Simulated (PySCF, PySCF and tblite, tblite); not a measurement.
# C₆H₆O₃: conformers and averaged spectra

Which conformers does C₆H₆O₃ (`COC(=O)c1ccco1`) populate, and what do their averaged NMR parameters look like?

Programs: PySCF 2.14.0 with density-fitted response routines of our own, and tblite 0.8.0. All values are computed, except where a source is named. Atoms count from 0 throughout.

## Step 1: The starting structure

15 atoms, charge 0, multiplicity 1; geometry from: MMFF94s geometry.

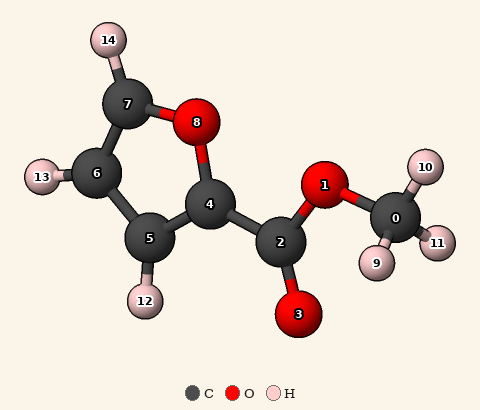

The starting geometry (carbon dark grey, oxygen red, hydrogen pink), atoms numbered.

## Step 2: GFN2-xTB relaxation, conformer 1

Job settings and geometry (Å):

```
{"job": {"xc": "GFN2-xTB", "basis": "xTB", "kind": "relax"}, "charge": 0, "multiplicity": 1}
C      2.985200     0.387600     0.268000
O      1.558300     0.582500     0.299200
C      0.855700    -0.475400    -0.184800
O      1.342800    -1.491600    -0.645300
C     -0.571500    -0.202800    -0.103100
C     -1.659900    -0.972100    -0.495600
C     -2.817500    -0.220500    -0.195500
C     -2.373600     0.962600     0.360300
O     -1.018900     0.980600     0.411800
H      3.263000    -0.472800     0.881800
H      3.446200     1.281600     0.685700
H      3.315300     0.266900    -0.762000
H     -1.603200    -1.955300    -0.926400
H     -3.844000    -0.510100    -0.356100
H     -2.882200     1.846500     0.740100
```

Command:

```sh
OMP_NUM_THREADS=1 python ens_run.py task.json out
```

This one command runs the whole study; its stages follow in the order run.

What it wrote:

```text
step      E/eV     max force
  0    -764.47775    1.153
  1    -764.52511    0.988
  2    -764.53874    0.481
  3    -764.54508    0.201
  4    -764.54850    0.152
  5    -764.55076    0.123
  6    -764.55220    0.078
  7    -764.55282    0.054
  8    -764.55313    0.041
  9    -764.55333    0.037
 10    -764.55333    0.037
 11    -764.55341    0.032
 12    -764.55353    0.024
 13    -764.55360    0.027
 14    -764.55371    0.031
 15    -764.55380    0.034
 16    -764.55388    0.027
 17    -764.55393    0.023
 18    -764.55399    0.025
 19    -764.55404    0.023
 20    -764.55409    0.017
 21    -764.55411    0.015
 22    -764.55413    0.015
 23    -764.55416    0.018
 24    -764.55420    0.020
 25    -764.55424    0.016
 26    -764.55428    0.022
 27    -764.55432    0.020
 28    -764.55436    0.014
 29    -764.55438    0.013
 30    -764.55440    0.010
 31    -764.55442    0.012
 32    -764.55444    0.014
 33    -764.55446    0.017
 34    -764.55448    0.012
 35    -764.55449    0.009
 36    -764.55450    0.008
 37    -764.55451    0.006
 38    -764.55452    0.007
 39    -764.55452    0.005
 40    -764.55452    0.003
```

Relaxing gained 0.077 eV and moved the atoms by 0.03 Å on average (rms).

GFN2-xTB relaxation, conformer 2:

Job settings and geometry (Å):

```
{"job": {"xc": "GFN2-xTB", "basis": "xTB", "kind": "relax"}, "charge": 0, "multiplicity": 1}
C      2.981500     0.078200     0.062300
O      1.585600     0.395600    -0.121700
C      0.762600    -0.671300     0.112300
O      1.131500    -1.780900     0.420000
C     -0.616400    -0.253800    -0.085600
C     -1.189900     0.958700    -0.452100
C     -2.585400     0.763500    -0.496100
C     -2.787200    -0.551900    -0.156800
O     -1.606900    -1.180900     0.083200
H      3.282300    -0.691900    -0.642300
H      3.165400    -0.236300     1.091200
H      3.547100     0.984700    -0.133700
H     -0.650400     1.875800    -0.642800
H     -3.346100     1.484900    -0.737200
H     -3.678000    -1.166200    -0.056700
```

What it wrote:

```text
step      E/eV     max force
  0    -764.44487    1.295
  1    -764.50060    0.618
  2    -764.50982    0.453
  3    -764.51462    0.212
  4    -764.51679    0.151
  5    -764.51868    0.095
  6    -764.51970    0.078
  7    -764.52016    0.048
  8    -764.52032    0.026
  9    -764.52032    0.026
 10    -764.52038    0.022
 11    -764.52047    0.019
 12    -764.52051    0.017
 13    -764.52055    0.014
 14    -764.52058    0.018
 15    -764.52060    0.014
 16    -764.52063    0.015
 17    -764.52065    0.014
 18    -764.52067    0.012
 19    -764.52069    0.013
 20    -764.52072    0.014
 21    -764.52074    0.011
 22    -764.52076    0.011
 23    -764.52078    0.013
 24    -764.52081    0.014
 25    -764.52083    0.015
 26    -764.52086    0.012
 27    -764.52087    0.009
 28    -764.52088    0.008
 29    -764.52089    0.008
 30    -764.52090    0.009
 31    -764.52091    0.008
 32    -764.52091    0.007
 33    -764.52092    0.008
 34    -764.52093    0.007
 35    -764.52093    0.005
 36    -764.52094    0.004
 37    -764.52094    0.006
 38    -764.52094    0.007
 39    -764.52094    0.005
 40    -764.52095    0.003
```

Relaxing gained 0.076 eV and moved the atoms by 0.02 Å on average (rms).

## Step 3: Shieldings, conformer 1: CAM-B3LYP/pcSseg-1 in chloroform

Job settings and geometry (Å):

```
{"job": {"xc": "CAM-B3LYP", "basis": "pcSseg-1", "solvent": "chloroform", "kind": "nmr", "pop": true}, "charge": 0, "multiplicity": 1}
C      2.988777     0.379203     0.264543
O      1.582700     0.565738     0.304343
C      0.848372    -0.446219    -0.176710
O      1.315045    -1.466515    -0.622948
C     -0.586869    -0.170062    -0.098109
C     -1.645097    -0.957773    -0.486523
C     -2.807519    -0.220792    -0.189789
C     -2.373438     0.954637     0.354256
O     -1.042251     0.994087     0.413345
H      3.273009    -0.495606     0.853389
H      3.425872     1.281682     0.683496
H      3.323147     0.231514    -0.764578
H     -1.575440    -1.931644    -0.924495
H     -3.822263    -0.518416    -0.355041
H     -2.908458     1.808155     0.722909
```

What it wrote:

```text
coarse grid: 13496 points
cycle   1  E = -457.3782127828  dE =  2.136e+00  |g| = 1.012e+00  |ddm| = 3.671e+00
cycle   2  E = -457.2128049481  dE =  1.654e-01  |g| = 1.442e+00  |ddm| = 1.768e+00
cycle   3  E = -457.5642087009  dE = -3.514e-01  |g| = 1.500e-01  |ddm| = 1.120e+00
cycle   4  E = -457.5670503212  dE = -2.842e-03  |g| = 8.645e-02  |ddm| = 1.366e-01
cycle   5  E = -457.5682859069  dE = -1.236e-03  |g| = 1.110e-02  |ddm| = 5.558e-02
cycle   6  E = -457.5683102600  dE = -2.435e-05  |g| = 5.788e-03  |ddm| = 1.422e-02
cycle   7  E = -457.5683181826  dE = -7.923e-06  |g| = 1.276e-03  |ddm| = 5.086e-03
final grid: 133104 points
cycle   8  E = -457.6728226874  dE = -3.307e-05  |g| = 5.239e-03  |ddm| = 1.989e-02
cycle   9  E = -457.6728205046  dE =  2.183e-06  |g| = 6.501e-03  |ddm| = 7.337e-03
cycle  10  E = -457.6728280622  dE = -7.558e-06  |g| = 7.027e-04  |ddm| = 4.042e-03
cycle  11  E = -457.6728281532  dE = -9.109e-08  |g| = 1.750e-04  |ddm| = 4.935e-04
cycle  12  E = -457.6728281611  dE = -7.857e-09  |g| = 9.263e-05  |ddm| = 2.068e-04
cycle  13  E = -457.6728281629  dE = -1.792e-09  |g| = 2.401e-05  |ddm| = 7.823e-05
cycle  14  E = -457.6728281631  dE = -2.394e-10  |g| = 1.316e-05  |ddm| = 4.366e-05
converged SCF energy = -457.6728281631

GIAO shielding tensors (ppm)
atom      isotropic    diamagn.    paramagn.     s11        s22        s33       span
  0 C      130.664     240.178    -109.514    100.031    114.911    177.051     77.020
  1 O      157.693     403.111    -245.418    -23.036    244.743    251.372    274.408
  2 C       13.831     248.688    -234.857    -79.192     51.549     69.136    148.328
  3 O      -48.908     405.964    -454.872   -276.637   -190.423    320.335    596.972
  4 C       30.075     253.858    -223.783    -39.788     39.549     90.464    130.252
  5 C       52.312     252.070    -199.757    -42.652     34.630    164.958    207.610
  6 C       63.155     258.692    -195.538    -27.075     55.844    160.695    187.770
  7 C       27.803     248.876    -221.073    -58.482     36.999    104.893    163.375
  8 O       33.669     398.287    -364.618   -124.985    -39.659    265.650    390.634
  9 H       27.565      27.390       0.175     23.870     25.264     33.559      9.689
 10 H       27.572      27.058       0.515     23.470     26.275     32.971      9.501
 11 H       27.561      27.391       0.170     23.868     25.268     33.546      9.679
 12 H       23.905      32.752      -8.846     21.447     23.642     26.627      5.180
 13 H       24.765      30.313      -5.549     22.669     25.669     25.955      3.286
 14 H       23.965      28.934      -4.970     20.655     25.441     25.797      5.142
```

It took 72 s on 1 thread of Arm Neoverse N1, shared host; peak memory 1 GiB.

Key values: HOMO -8.33 eV, LUMO -0.16 eV; dipole 2.25 D.

Orbitals, density, ELF and potential are computed afterwards from the orbital file.

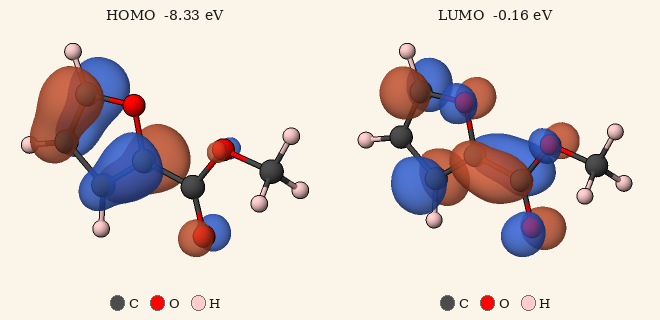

CAM-B3LYP/pcSseg-1 orbitals near the gap, drawn at the value that encloses 70 % of each; the two colours are the two signs.

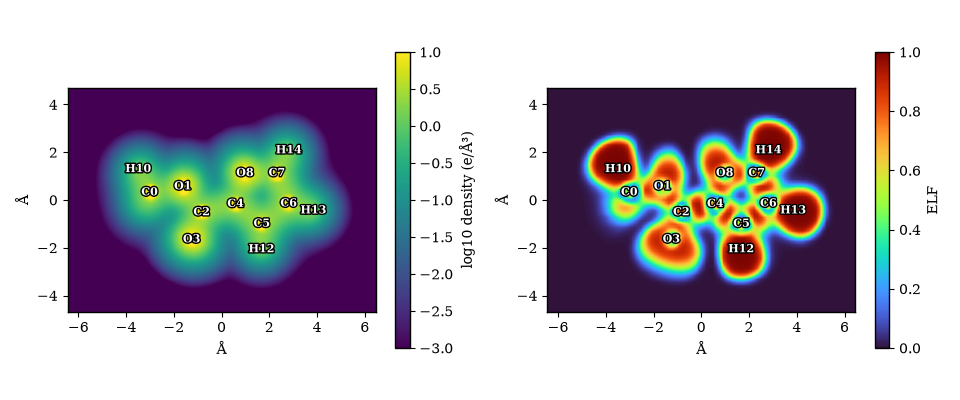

Density (left) and ELF (right) in a plane through or near 13 of the atoms.

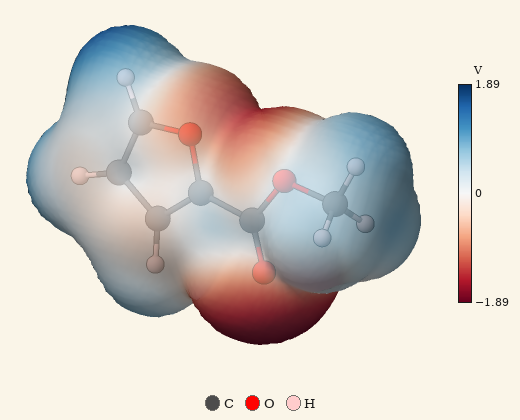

Electrostatic potential on the surface of density 0.002 e/bohr³; red is low, blue high. It runs from -1.89 V near O3 to 1.41 V near H14.

## Step 4: Shieldings, conformer 2: CAM-B3LYP/pcSseg-1 in chloroform

Job settings and geometry (Å):

```
{"job": {"xc": "CAM-B3LYP", "basis": "pcSseg-1", "solvent": "chloroform", "kind": "nmr", "pop": false}, "charge": 0, "multiplicity": 1}
C      2.971069     0.087990     0.060848
O      1.588739     0.370804    -0.106339
C      0.758353    -0.666659     0.108808
O      1.131447    -1.767999     0.422352
C     -0.635731    -0.262232    -0.091647
C     -1.179200     0.950710    -0.445667
C     -2.572436     0.754810    -0.488269
C     -2.773158    -0.556152    -0.158615
O     -1.617210    -1.172265     0.080293
H      3.284870    -0.695732    -0.631829
H      3.169925    -0.246133     1.081310
H      3.496903     1.015944    -0.147443
H     -0.636538     1.851177    -0.644585
H     -3.321350     1.480858    -0.728621
H     -3.670098    -1.137132    -0.066589
```

What it wrote:

```text
coarse grid: 13496 points
cycle   1  E = -457.3778380206  dE =  2.133e+00  |g| = 1.013e+00  |ddm| = 3.688e+00
cycle   2  E = -457.2103003829  dE =  1.675e-01  |g| = 1.448e+00  |ddm| = 1.601e+00
cycle   3  E = -457.5640836341  dE = -3.538e-01  |g| = 1.511e-01  |ddm| = 9.994e-01
cycle   4  E = -457.5670446767  dE = -2.961e-03  |g| = 8.616e-02  |ddm| = 1.393e-01
cycle   5  E = -457.5682898380  dE = -1.245e-03  |g| = 1.070e-02  |ddm| = 5.562e-02
cycle   6  E = -457.5683137679  dE = -2.393e-05  |g| = 5.071e-03  |ddm| = 1.399e-02
cycle   7  E = -457.5683198610  dE = -6.093e-06  |g| = 1.058e-03  |ddm| = 4.455e-03
final grid: 133104 points
cycle   8  E = -457.6726090552  dE = -3.488e-05  |g| = 5.050e-03  |ddm| = 1.956e-02
cycle   9  E = -457.6726076591  dE =  1.396e-06  |g| = 5.977e-03  |ddm| = 6.901e-03
cycle  10  E = -457.6726141250  dE = -6.466e-06  |g| = 7.103e-04  |ddm| = 3.713e-03
cycle  11  E = -457.6726142145  dE = -8.955e-08  |g| = 1.995e-04  |ddm| = 5.146e-04
cycle  12  E = -457.6726142231  dE = -8.583e-09  |g| = 1.092e-04  |ddm| = 2.236e-04
cycle  13  E = -457.6726142255  dE = -2.431e-09  |g| = 2.541e-05  |ddm| = 9.051e-05
cycle  14  E = -457.6726142258  dE = -2.582e-10  |g| = 1.242e-05  |ddm| = 4.358e-05
converged SCF energy = -457.6726142258

GIAO shielding tensors (ppm)
atom      isotropic    diamagn.    paramagn.     s11        s22        s33       span
  0 C      130.318     240.534    -110.216     99.644    114.357    176.953     77.309
  1 O      161.798     404.348    -242.549    -19.088    238.750    265.734    284.822
  2 C       14.068     250.902    -236.834    -82.128     55.617     68.715    150.842
  3 O      -56.181     404.248    -460.428   -314.291   -195.337    341.085    655.376
  4 C       30.894     253.942    -223.048    -32.480     33.343     91.821    124.301
  5 C       52.525     252.125    -199.600    -38.442     33.101    162.916    201.359
  6 C       63.494     257.674    -194.180    -26.566     56.761    160.286    186.851
  7 C       27.111     249.545    -222.434    -59.926     35.387    105.872    165.798
  8 O       32.812     396.533    -363.721   -124.555    -44.564    267.554    392.109
  9 H       27.548      27.447       0.102     23.848     25.283     33.515      9.667
 10 H       27.550      27.710      -0.160     23.849     25.282     33.520      9.671
 11 H       27.618      27.509       0.110     23.560     26.228     33.067      9.508
 12 H       24.070      33.442      -9.372     21.338     23.701     27.171      5.832
 13 H       24.816      30.350      -5.534     22.703     25.776     25.969      3.265
 14 H       23.855      28.347      -4.492     20.622     25.401     25.542      4.920
```

Run time: 58 s. Hardware: 1 thread of Arm Neoverse N1, shared host; peak memory 1.1 GiB.

In short: HOMO -8.33 eV, LUMO -0.15 eV; dipole 3.37 D.

(Continued in part 2 of 2.)
